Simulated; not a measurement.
**Run report: C5H5ClF4O3Ti, single-point calculation**

The run: single-point calculation of C5H5ClF4O3Ti. Method and program: RKS CCSD(T)-d3bj/6-31G*.

The geometry comes from this level: PBE0-D4/def2-TZVP.

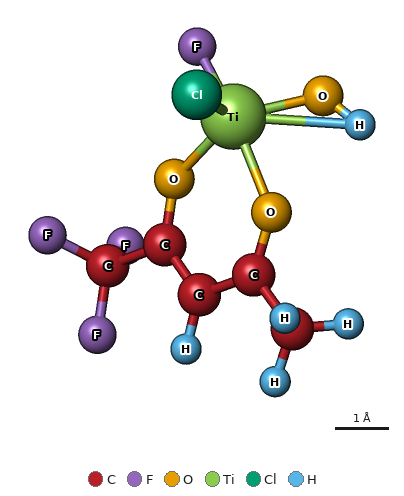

Figure 1. The input geometry (ball-and-stick view, seen at a tilt). Sticks mark near contacts.

The input
```yaml
crystal:
  periodic: [false, false, false]
  atoms:
    - {symbol: C, position_ang: [-1.794924, -0.889331, 1.882304]}
    - {symbol: C, position_ang: [-0.769495, -0.456032, 0.890005]}
    - {symbol: C, position_ang: [-0.993302, 0.675954, 0.076677]}
    - {symbol: C, position_ang: [-0.047533, 1.054938, -0.837980]}
    - {symbol: C, position_ang: [-0.302714, 2.249068, -1.762269]}
    - {symbol: F, position_ang: [-1.481585, 2.824120, -1.520291]}
    - {symbol: F, position_ang: [-0.290582, 1.851736, -3.032087]}
    - {symbol: F, position_ang: [0.645200, 3.166492, -1.599893]}
    - {symbol: O, position_ang: [1.083020, 0.508378, -1.037616]}
    - {symbol: Ti, position_ang: [2.081196, -0.958511, -0.200077]}
    - {symbol: O, position_ang: [1.890927, -2.704933, -0.505942]}
    - {symbol: F, position_ang: [3.357542, -0.658959, -1.364114]}
    - {symbol: Cl, position_ang: [3.084507, -0.480124, 1.706290]}
    - {symbol: O, position_ang: [0.280576, -1.138336, 0.813167]}
    - {symbol: H, position_ang: [-2.688673, -0.269293, 1.853827]}
    - {symbol: H, position_ang: [-2.062423, -1.931290, 1.693218]}
    - {symbol: H, position_ang: [-1.352803, -0.848482, 2.881100]}
    - {symbol: H, position_ang: [-1.914693, 1.229781, 0.159583]}
    - {symbol: H, position_ang: [1.233961, -3.229576, -0.039604]}
basis:
  gaussian: {orbitals: "6-31G*", final_grid: {core_spheres: 8, valence_spheres: 7, degree: 23}}
hamiltonian: {xc: {name: CCSD(T)}, dispersion: d3bj}
```

Command:
```bash
dft run in.yaml --threads 11 --pin off --events-out ev --progress --plain --max-ram 174080MiB --backend cpu
```

What the program printed
```
Error: YAML parse error: error: line 25 column 19: hamiltonian.xc: no functional is named "CCSD(T)"; the names, which are not case-sensitive, are SVWN5, SPW92, PBE, PBE0, PBEsol, revPBE, revPBE0, RPBE, rPW86-PBE, HSE06, wPBEh, LC-wPBE, HISS, HF, BLYP, B3LYP, B3LYP5, BHLYP, CAM-B3LYP, r2SCAN, r2SCANh, r2SCAN0, r2SCAN50, B97, wB97, wB97X, wB97X-V, B97M-V, wB97M-V, B2PLYP, B2GP-PLYP, PBE0-DH, PBE-QIDH
  --> <input>:25:19
   |
23 | basis:
24 |   gaussian: {orbitals: "6-31G*", final_grid: {core_spheres: 8, valence_spheres: 7, …
25 | hamiltonian: {xc: {name: CCSD(T)}, dispersion: d3bj}
   |                   ^ hamiltonian.xc: no functional is named "CCSD(T)"; the names, which are not case-sensitive, are SVWN5, SPW92, PBE, PBE0, PBEsol, revPBE, revPBE0, RPBE, rPW86-PBE, HSE06, wPBEh, LC-wPBE, HISS, HF, BLYP, B3LYP, B3LYP5, BHLYP, CAM-B3LYP, r2SCAN, r2SCANh, r2SCAN0, r2SCAN50, B97, wB97, wB97X, wB97X-V, B97M-V, wB97M-V, B2PLYP, B2GP-PLYP, PBE0-DH, PBE-QIDH
```

What the run reported

| quantity | value |
| --- | --- |
| outcome | refused by the program |
| hardware | 11 CPU threads, shared host |

This input holds a deliberate fault: method. The program refused the input: “YAML parse error: error: line 25 column 19: hamiltonian.xc: no functional is named "CCSD(T)" …”

Time and hardware: the run behind this (19 atoms in its input) lasted 0.05 s of wall time on 11 threads of AMD EPYC 7R13. The machine was shared, and the program was a development build.
